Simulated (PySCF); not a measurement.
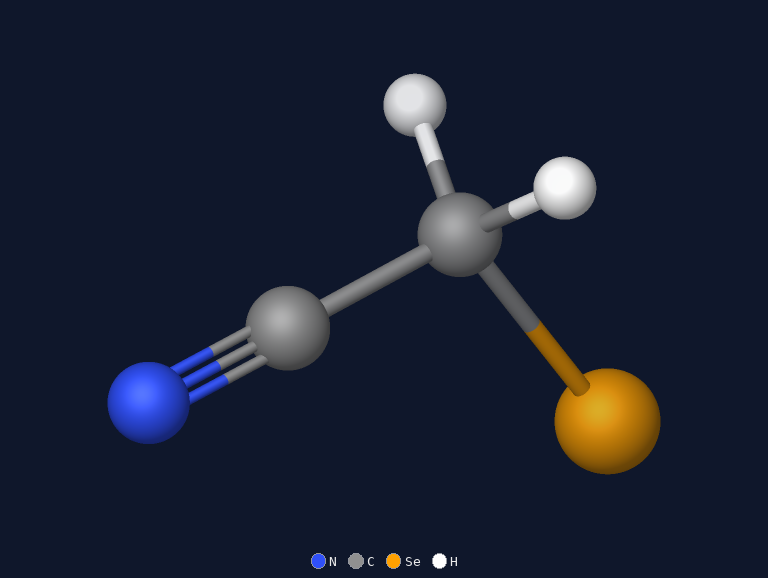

State: charge −1, singlet. The computed structure is the end point of a GFN2-xTB optimisation. No frequency run is at hand to confirm it as a minimum. Level of theory: PBE0/def2-SVPD, gas phase (PySCF 2.14.0).

What does the calculation give?

The species is C2H2NSe(-) (`N#CC[Se-]`).
- HOMO energy (Kohn–Sham orbital): −0.62 eV
- mean static polarisability: 79.0 bohr³

The geometry is semi-empirical. Around Se such bond lengths and angles can be off by a tenth of an ångström or more and by several degrees, and values that hang on the shape move with them.

Cost: the TDDFT PBE0/def2-SVPD run behind this (6 atoms in its input) took 8 s of wall time on one thread of Arm Neoverse V1, with a peak memory of 0.49 GiB. The host was shared, so the time is rough.
